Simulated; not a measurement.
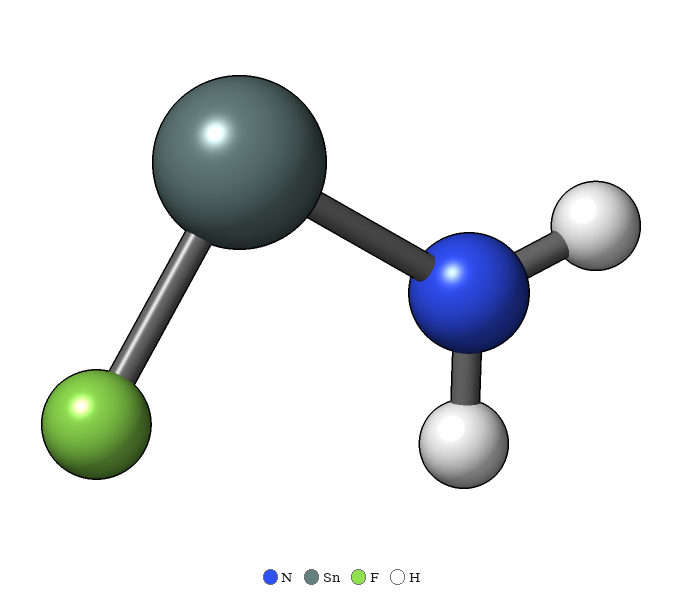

(Drawn from a calculation with the program.)

Rendered structure (ball-and-stick style). Every bond is drawn as one stick, whatever its order.

What is the molecular formula?

Answer. FH₂NSn, 5 atoms: 1 fluorine, 2 hydrogen, 1 nitrogen and 1 tin.

How many bonds of each kind are drawn?

Answer. 2 N–H, 1 N–Sn, 1 F–Sn.

Run time: the run behind this (5 atoms in its input) took 23 s of wall time on 2 threads (processor not recorded). The program was a development build.
